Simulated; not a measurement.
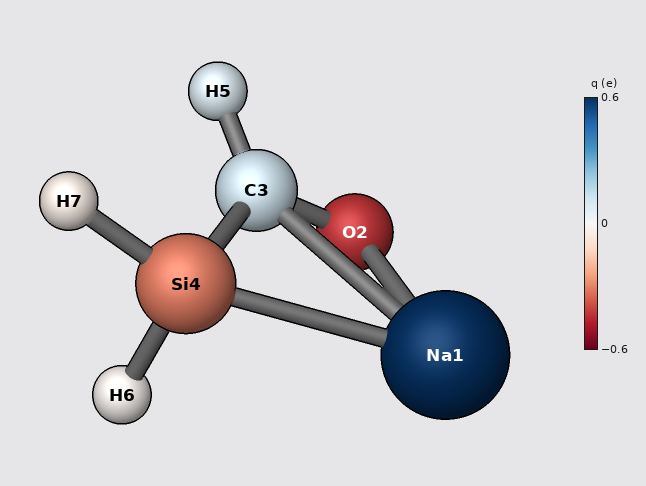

Atoms are coloured by their Mulliken charges. The computed structure is the end point of a PBE0-D4/def2-TZVP optimisation. No frequency run is at hand to confirm it as a minimum. Level of theory: RKS PBE0-D4/def2-TZVP.

Q: Which atom carries the highest charge (most positive or least negative)?

A: Na1 (0.60 e).

Q: And the lowest?

A: O2 (−0.43 e).

Give the Mulliken charges atom by atom.

```json
{"atom": "Na1", "value (e)": "0.60"}
{"atom": "O2", "value (e)": "−0.43"}
{"atom": "C3", "value (e)": "0.12"}
{"atom": "Si4", "value (e)": "−0.30"}
{"atom": "H5", "value (e)": "0.08"}
{"atom": "H6", "value (e)": "−0.02"}
{"atom": "H7", "value (e)": "−0.04"}
```

Mulliken values depend strongly on the basis set and can even reverse the polarity of a bond.

Cost: the PBE0-D4/def2-TZVP run behind this (7 atoms in its input) needed 62 s on 2 threads of Arm Neoverse V1. The command was `dft run in.yaml --threads 2 --pin off --events-out ev --progress --plain --max-ram 4352MiB`. The host was shared, and the program was a development build.
